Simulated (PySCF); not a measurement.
# C₂H₈OSSi: core binding energies at several levels of theory, part 3 of 4

PySCF 2.14.0. Atoms count from 0. Earlier steps stand in the parts before.

## Step 7: X-ray photoelectron lines: HF, X2C

Job settings and geometry (Å):

```
{"job": {"kind": "xps", "xc": "HF"}, "charge": 0, "multiplicity": 1}
C     -2.396606     0.031367     0.566250
S     -1.603985    -0.743899    -0.857519
C      0.081966    -0.814903    -0.235606
O      0.616539     0.459848    -0.031634
Si     2.220092     0.743288     0.336670
H     -3.441615     0.225913     0.289032
H     -1.904106     0.985560     0.798936
H     -2.378624    -0.627208     1.448441
H      0.642922    -1.384994    -1.000036
H      0.096166    -1.398973     0.704653
H      3.106707     0.175711    -0.726749
H      2.588055     0.110543     1.642506
H      2.377770     2.218674     0.418190
```

Method: delta-SCF UKS HF, pcX-2 on the ionised atom, pcseg-1 elsewhere, spin-free X2C.

What it wrote:

```text
ground state, core basis on atom 0 (C), 149 functions
  cycle   1  E = -843.15872291  |g| = 5.95e-01
  cycle   2  E = -843.23904865  |g| = 3.29e-01
  cycle   3  E = -843.26111011  |g| = 6.26e-02
  cycle   4  E = -843.26253350  |g| = 1.89e-02
  cycle   5  E = -843.26265632  |g| = 5.12e-03
  cycle   6  E = -843.26266975  |g| = 1.40e-03
  cycle   7  E = -843.26267139  |g| = 4.23e-04
  E(ground) = -843.26267139 Eh
hole in C 1s of atom 0
  cycle   1  E = -832.00505013  |g| = 1.49e+00
  cycle   2  E = -832.33462585  |g| = 8.19e-01
  cycle   3  E = -832.55985687  |g| = 1.14e-01
  cycle   4  E = -832.56595379  |g| = 2.45e-02
  cycle   5  E = -832.56669682  |g| = 1.58e-02
  cycle   6  E = -832.56720382  |g| = 9.33e-03
  cycle   7  E = -832.56743965  |g| = 4.03e-03
  cycle   8  E = -832.56748472  |g| = 1.73e-03
  cycle   9  E = -832.56749159  |g| = 8.48e-04
  cycle  10  E = -832.56749344  |g| = 4.58e-04
  E(ion) = -832.56749344 Eh   <S^2> = 0.7980   hole on atom = 1.000   binding energy = 291.031 eV
ground state, core basis on atom 1 (S), 160 functions
  cycle   1  E = -843.40022775  |g| = 1.00e-01
  cycle   2  E = -843.40047891  |g| = 1.06e-02
  cycle   3  E = -843.40049488  |g| = 3.42e-03
  cycle   4  E = -843.40049773  |g| = 9.81e-04
  cycle   5  E = -843.40049824  |g| = 3.42e-04
  E(ground) = -843.40049824 Eh
hole in S 1s of atom 1
  cycle   1  E = -751.16751480  |g| = 5.05e+00
  cycle   2  E = -752.19770014  |g| = 1.14e+00
  cycle   3  E = -752.33867510  |g| = 1.38e-01
  cycle   4  E = -752.34447441  |g| = 3.37e-02
  cycle   5  E = -752.34494447  |g| = 8.39e-03
  cycle   6  E = -752.34499293  |g| = 3.59e-03
  cycle   7  E = -752.34501027  |g| = 1.80e-03
  cycle   8  E = -752.34501693  |g| = 1.01e-03
  cycle   9  E = -752.34501964  |g| = 4.64e-04
  E(ion) = -752.34501964 Eh   <S^2> = 0.7543   hole on atom = 1.000   binding energy = 2477.746 eV
hole in S 2p of atom 1
  cycle   1  E = -836.77376481  |g| = 1.49e+00
  cycle   2  E = -837.13298161  |g| = 5.45e-01
  cycle   3  E = -837.19356571  |g| = 4.11e-02
  cycle   4  E = -837.19463800  |g| = 2.06e-02
  cycle   5  E = -837.19492882  |g| = 9.10e-03
  cycle   6  E = -837.19505450  |g| = 5.26e-03
  cycle   7  E = -837.19512008  |g| = 2.62e-03
  cycle   8  E = -837.19513973  |g| = 1.19e-03
  cycle   9  E = -837.19514322  |g| = 3.79e-04
  E(ion) = -837.19514322 Eh   <S^2> = 0.7668   hole on atom = 1.001   binding energy = 168.856 eV
  2p3/2 = 168.440 eV   2p1/2 = 169.624 eV
ground state, core basis on atom 2 (C), 149 functions
  cycle   1  E = -843.26586440  |g| = 3.07e-02
  cycle   2  E = -843.26601423  |g| = 6.74e-03
  cycle   3  E = -843.26602687  |g| = 2.93e-03
  cycle   4  E = -843.26602960  |g| = 6.59e-04
  cycle   5  E = -843.26602990  |g| = 1.63e-04
  E(ground) = -843.26602990 Eh
hole in C 1s of atom 2
  cycle   1  E = -831.93872833  |g| = 1.49e+00
  cycle   2  E = -832.22523141  |g| = 9.00e-01
  cycle   3  E = -832.49499214  |g| = 1.41e-01
  cycle   4  E = -832.50388805  |g| = 3.49e-02
  cycle   5  E = -832.50484352  |g| = 2.05e-02
  cycle   6  E = -832.50547186  |g| = 1.30e-02
  cycle   7  E = -832.50597084  |g| = 5.88e-03
  cycle   8  E = -832.50608788  |g| = 2.09e-03
  cycle   9  E = -832.50609961  |g| = 9.17e-04
  cycle  10  E = -832.50610162  |g| = 4.67e-04
  E(ion) = -832.50610162 Eh   <S^2> = 0.8087   hole on atom = 1.000   binding energy = 292.793 eV
ground state, core basis on atom 3 (O), 149 functions
  cycle   1  E = -843.29778363  |g| = 4.00e-02
  cycle   2  E = -843.29794636  |g| = 9.93e-03
  cycle   3  E = -843.29796110  |g| = 5.51e-03
  cycle   4  E = -843.29796612  |g| = 6.30e-04
  cycle   5  E = -843.29796631  |g| = 2.58e-04
  E(ground) = -843.29796631 Eh
hole in O 1s of atom 3
  cycle   1  E = -822.72199661  |g| = 2.21e+00
  cycle   2  E = -823.23211544  |g| = 1.19e+00
  cycle   3  E = -823.54424302  |g| = 1.10e-01
  cycle   4  E = -823.54790212  |g| = 2.05e-02
  cycle   5  E = -823.54827833  |g| = 1.02e-02
  cycle   6  E = -823.54839539  |g| = 3.75e-03
  cycle   7  E = -823.54841163  |g| = 1.14e-03
  cycle   8  E = -823.54841328  |g| = 4.30e-04
  E(ion) = -823.54841328 Eh   <S^2> = 0.7690   hole on atom = 1.000   binding energy = 537.413 eV
ground state, core basis on atom 4 (Si), 160 functions
  cycle   1  E = -843.33593285  |g| = 8.34e-02
  cycle   2  E = -843.33631654  |g| = 2.91e-02
  cycle   3  E = -843.33643923  |g| = 1.14e-02
  cycle   4  E = -843.33646383  |g| = 8.74e-04
  cycle   5  E = -843.33646421  |g| = 2.73e-04
  E(ground) = -843.33646421 Eh
hole in Si 1s of atom 4
  cycle   1  E = -774.36688464  |g| = 4.31e+00
  cycle   2  E = -775.31254284  |g| = 9.93e-01
  cycle   3  E = -775.40219737  |g| = 9.62e-02
  cycle   4  E = -775.40439987  |g| = 4.13e-02
  cycle   5  E = -775.40506958  |g| = 7.90e-03
  cycle   6  E = -775.40512350  |g| = 3.30e-03
  cycle   7  E = -775.40514114  |g| = 1.68e-03
  cycle   8  E = -775.40514804  |g| = 7.60e-04
  cycle   9  E = -775.40514949  |g| = 3.54e-04
  E(ion) = -775.40514949 Eh   <S^2> = 0.7545   hole on atom = 1.000   binding energy = 1848.505 eV
hole in Si 2p of atom 4
  cycle   1  E = -839.08180577  |g| = 1.20e+00
  cycle   2  E = -839.36671317  |g| = 3.81e-01
  cycle   3  E = -839.39057153  |g| = 4.05e-02
  cycle   4  E = -839.39119657  |g| = 2.24e-02
  cycle   5  E = -839.39144959  |g| = 7.14e-03
  cycle   6  E = -839.39151894  |g| = 3.78e-03
  cycle   7  E = -839.39154808  |g| = 1.74e-03
  cycle   8  E = -839.39155520  |g| = 7.14e-04
  cycle   9  E = -839.39155628  |g| = 2.99e-04
  E(ion) = -839.39155628 Eh   <S^2> = 0.7583   hole on atom = 1.002   binding energy = 107.346 eV
  2p3/2 = 107.140 eV   2p1/2 = 107.734 eV
```

It took 28 s on 1 thread of Arm Neoverse V1, shared host; peak memory 0.63 GiB.

Binding energies by hole, beside the orbital energy of the ground state; the difference holds orbital relaxation and, for a density functional, its self-interaction error:

```csv
hole,stands for,environment,ΔSCF (eV; 2p as the shell's mean),−ε (eV),⟨S²⟩
C1s on C0,C0,methyl carbon bonded to S,291.03,306.3,0.798
S1s on S1,S1,sulfide sulfur,2477.75,2509.8,0.754
S2p on S1,S1,sulfide sulfur,168.83,180.3,0.767
C1s on C2,C2,sp3 CH2 bonded to O and S,292.79,308.2,0.809
O1s on O3,O3,"oxygen bonded to C, Si",537.41,559.9,0.769
Si1s on Si4,Si4,"silicon bonded to O, 3 H",1848.51,1876.8,0.754
Si2p on Si4,Si4,"silicon bonded to O, 3 H",107.34,115.8,0.758
```

With the spin-orbit splitting: S1 2p3/2 168.44, 2p1/2 169.62 eV; Si4 2p3/2 107.14, 2p1/2 107.73 eV. The table gives each 2p level as the mean over the whole 2p shell (two parts 2p3/2, one part 2p1/2), which differs a little from the single hole in the log.

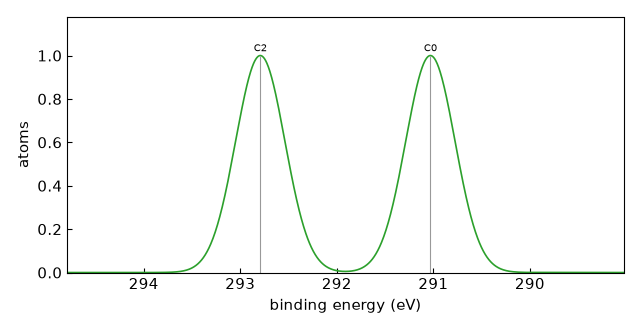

The C1s photoelectron lines, weighted by the number of atoms. Lines are broadened to a width of 0.60 eV (Gaussian).

## Step 8: Core holes by ΔSCF: SCAN, X2C

The job, as its differences from that of step 7:

```diff
@@ -1,2 +1,2 @@
-{"job": {"kind": "xps", "xc": "HF"}, "charge": 0, "multiplicity": 1}
+{"job": {"kind": "xps", "basis": "pcX-1"}, "charge": 0, "multiplicity": 1}
 C     -2.396606     0.031367     0.566250
```

With the program's defaults for keys left out, this is: delta-SCF UKS SCAN, pcX-1 on the ionised atom, pcseg-1 elsewhere, spin-free X2C.

What it wrote:

```text
ground state, core basis on atom 0 (C), 128 functions
  cycle   1  E = -845.34485270  |g| = 6.33e-01
  cycle   2  E = -845.11474898  |g| = 1.24e+00
  cycle   3  E = -845.42336961  |g| = 1.22e-01
  cycle   4  E = -845.42631506  |g| = 5.55e-02
  cycle   5  E = -845.42710512  |g| = 1.58e-02
  cycle   6  E = -845.42717238  |g| = 4.56e-03
  cycle   7  E = -845.42717794  |g| = 1.00e-03
  cycle   8  E = -845.42718037  |g| = 2.13e-04
  E(ground) = -845.48233499 Eh
hole in C 1s of atom 0
  cycle   1  E = -834.16044105  |g| = 1.50e+00
  cycle   2  E = -833.26308281  |g| = 1.90e+00
  cycle   3  E = -834.64189673  |g| = 4.18e-01
  cycle   4  E = -834.69348758  |g| = 2.56e-01
  cycle   5  E = -834.72298965  |g| = 8.39e-02
  cycle   6  E = -834.72568095  |g| = 2.49e-02
  cycle   7  E = -834.72597000  |g| = 7.52e-03
  cycle   8  E = -834.72600045  |g| = 2.47e-03
  cycle   9  E = -834.72600822  |g| = 8.90e-04
  cycle  10  E = -834.72600976  |g| = 5.25e-04
  cycle  11  E = -834.72600839  |g| = 1.41e-04
  E(ion) = -834.78145249 Eh   <S^2> = 0.7713   hole on atom = 1.000   binding energy = 291.186 eV
ground state, core basis on atom 1 (S), 140 functions
  cycle   1  E = -845.57232841  |g| = 2.64e-01
  cycle   2  E = -845.57189743  |g| = 6.19e-02
  cycle   3  E = -845.57111721  |g| = 8.15e-02
  cycle   4  E = -845.57291543  |g| = 6.30e-03
  cycle   5  E = -845.57291670  |g| = 4.82e-03
  cycle   6  E = -845.57291982  |g| = 4.10e-04
  E(ground) = -845.61211322 Eh
hole in S 1s of atom 1
  cycle   1  E = -753.34699483  |g| = 5.08e+00
  cycle   2  E = -752.19382624  |g| = 2.47e+00
  cycle   3  E = -743.59921936  |g| = 3.24e+00
  cycle   4  E = -754.50388134  |g| = 3.44e-01
  cycle   5  E = -754.52324491  |g| = 2.68e-01
  cycle   6  E = -754.55188543  |g| = 8.47e-02
  cycle   7  E = -754.55451170  |g| = 2.33e-02
  cycle   8  E = -754.55477429  |g| = 5.63e-03
  cycle   9  E = -754.55478710  |g| = 2.77e-03
  cycle  10  E = -754.55479252  |g| = 3.83e-04
  E(ion) = -754.58676109 Eh   <S^2> = 0.7516   hole on atom = 1.000   binding energy = 2476.926 eV
hole in S 2p of atom 1
  cycle   1  E = -838.90565419  |g| = 1.52e+00
  cycle   2  E = -838.02688675  |g| = 1.63e+00
  cycle   3  E = -839.16182625  |g| = 5.70e-01
  cycle   4  E = -839.31828403  |g| = 2.26e-01
  cycle   5  E = -839.33243514  |g| = 1.29e-01
  cycle   6  E = -839.33942765  |g| = 1.27e-02
  cycle   7  E = -839.33949283  |g| = 7.57e-03
  cycle   8  E = -839.33952239  |g| = 2.91e-03
  cycle   9  E = -839.33952796  |g| = 8.68e-04
  cycle  10  E = -839.33952972  |g| = 5.68e-04
  cycle  11  E = -839.33952851  |g| = 2.73e-04
  E(ion) = -839.38671628 Eh   <S^2> = 0.7529   hole on atom = 1.001   binding energy = 169.402 eV
  2p3/2 = 169.235 eV   2p1/2 = 170.499 eV
ground state, core basis on atom 2 (C), 128 functions
  cycle   1  E = -845.42649111  |g| = 4.28e-02
  cycle   2  E = -845.42594902  |g| = 6.09e-02
  cycle   3  E = -845.42687218  |g| = 7.10e-03
  cycle   4  E = -845.42688413  |g| = 4.04e-03
  cycle   5  E = -845.42688790  |g| = 1.40e-03
  cycle   6  E = -845.42688760  |g| = 2.00e-04
  E(ground) = -845.48186625 Eh
hole in C 1s of atom 2
  cycle   1  E = -834.09567174  |g| = 1.51e+00
  cycle   2  E = -832.25060134  |g| = 2.40e+00
  cycle   3  E = -834.50353029  |g| = 5.71e-01
  cycle   4  E = -834.59181777  |g| = 4.12e-01
  cycle   5  E = -834.65945433  |g| = 1.23e-01
  cycle   6  E = -834.66489881  |g| = 2.96e-02
  cycle   7  E = -834.66539404  |g| = 7.57e-03
  cycle   8  E = -834.66543412  |g| = 4.06e-03
  cycle   9  E = -834.66544767  |g| = 2.13e-03
  cycle  10  E = -834.66545447  |g| = 9.36e-04
  cycle  11  E = -834.66545415  |g| = 2.54e-04
  E(ion) = -834.72061055 Eh   <S^2> = 0.7770   hole on atom = 1.000   binding energy = 292.829 eV
ground state, core basis on atom 3 (O), 128 functions
  cycle   1  E = -845.43016504  |g| = 4.00e-02
  cycle   2  E = -845.42968882  |g| = 5.49e-02
  cycle   3  E = -845.43045887  |g| = 8.97e-03
  cycle   4  E = -845.43047317  |g| = 5.84e-03
  cycle   5  E = -845.43047906  |g| = 1.21e-03
  cycle   6  E = -845.43047874  |g| = 1.81e-04
  E(ground) = -845.48272482 Eh
hole in O 1s of atom 3
  cycle   1  E = -824.82620465  |g| = 2.23e+00
  cycle   2  E = -823.50177571  |g| = 2.54e+00
  cycle   3  E = -825.33007696  |g| = 7.63e-01
  cycle   4  E = -825.52645978  |g| = 4.68e-01
  cycle   5  E = -825.64649296  |g| = 8.81e-02
  cycle   6  E = -825.64952692  |g| = 2.41e-02
  cycle   7  E = -825.64981628  |g| = 1.02e-02
  cycle   8  E = -825.64987437  |g| = 3.04e-03
  cycle   9  E = -825.64988035  |g| = 7.84e-04
  cycle  10  E = -825.64988198  |g| = 2.39e-04
  E(ion) = -825.70310547 Eh   <S^2> = 0.7623   hole on atom = 1.000   binding energy = 538.231 eV
ground state, core basis on atom 4 (Si), 140 functions
  cycle   1  E = -845.52703181  |g| = 1.84e-01
  cycle   2  E = -845.52703434  |g| = 4.43e-02
  cycle   3  E = -845.52683107  |g| = 4.76e-02
  cycle   4  E = -845.52719279  |g| = 1.36e-02
  cycle   5  E = -845.52722385  |g| = 1.40e-03
  cycle   6  E = -845.52722644  |g| = 3.09e-04
  E(ground) = -845.53982146 Eh
hole in Si 1s of atom 4
  cycle   1  E = -776.57491243  |g| = 4.35e+00
  cycle   2  E = -775.42355940  |g| = 2.37e+00
  cycle   3  E = -772.97655279  |g| = 2.28e+00
  cycle   4  E = -777.48194048  |g| = 5.34e-01
  cycle   5  E = -777.51692493  |g| = 5.11e-01
  cycle   6  E = -777.61540882  |g| = 1.19e-01
  cycle   7  E = -777.62312620  |g| = 3.22e-02
  cycle   8  E = -777.62348309  |g| = 1.72e-02
  cycle   9  E = -777.62366134  |g| = 3.92e-03
  cycle  10  E = -777.62366923  |g| = 7.18e-04
  cycle  11  E = -777.62366856  |g| = 2.32e-04
  E(ion) = -777.64460402 Eh   <S^2> = 0.7523   hole on atom = 1.000   binding energy = 1847.523 eV
hole in Si 2p of atom 4
  cycle   1  E = -841.23180801  |g| = 1.23e+00
  cycle   2  E = -839.87027417  |g| = 1.49e+00
  cycle   3  E = -841.20973222  |g| = 7.04e-01
  cycle   4  E = -841.52073034  |g| = 1.82e-01
  cycle   5  E = -841.53071689  |g| = 1.95e-01
  cycle   6  E = -841.54623922  |g| = 3.46e-02
  cycle   7  E = -841.54677087  |g| = 1.19e-02
  cycle   8  E = -841.54684779  |g| = 4.47e-03
  cycle   9  E = -841.54685736  |g| = 8.87e-04
  cycle  10  E = -841.54685885  |g| = 2.43e-04
  E(ion) = -841.57003508 Eh   <S^2> = 0.7521   hole on atom = 1.003   binding energy = 108.023 eV
  2p3/2 = 107.769 eV   2p1/2 = 108.392 eV
```

It took 31 s on 1 thread of Arm Neoverse V1, shared host; peak memory 0.63 GiB.

The holes in one table. −ε is the ground-state orbital energy:

```
       hole  stands for                environment  ΔSCF (eV; 2p as the shell's mean)  −ε (eV)   ⟨S²⟩
  C1s on C0          C0  methyl carbon bonded to S                             291.19    274.2  0.771
  S1s on S1          S1             sulfide sulfur                            2476.93   2414.6  0.752
  S2p on S1          S1             sulfide sulfur                             169.66    157.8  0.753
  C1s on C2          C2  sp3 CH2 bonded to O and S                             292.83    276.0  0.777
  O1s on O3          O3     oxygen bonded to C, Si                             538.23    516.6  0.762
Si1s on Si4         Si4   silicon bonded to O, 3 H                            1847.52   1794.1  0.752
Si2p on Si4         Si4   silicon bonded to O, 3 H                             107.98     96.9  0.752
```

With the spin-orbit splitting: S1 2p3/2 169.24, 2p1/2 170.50 eV; Si4 2p3/2 107.77, 2p1/2 108.39 eV. The table gives each 2p level as the mean over the whole 2p shell (two parts 2p3/2, one part 2p1/2), which differs a little from the single hole in the log.

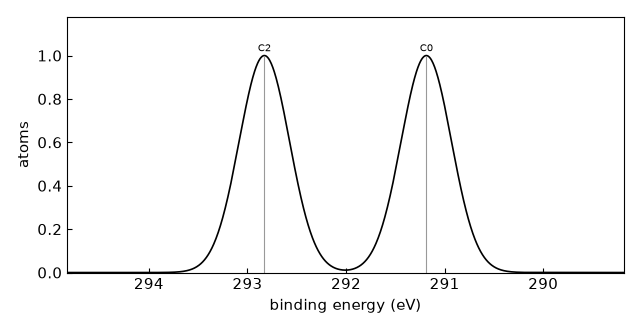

The C1s photoelectron lines, weighted by the number of atoms. Lines are broadened to a width of 0.60 eV (Gaussian).

(Continued in part 4 of 4.)
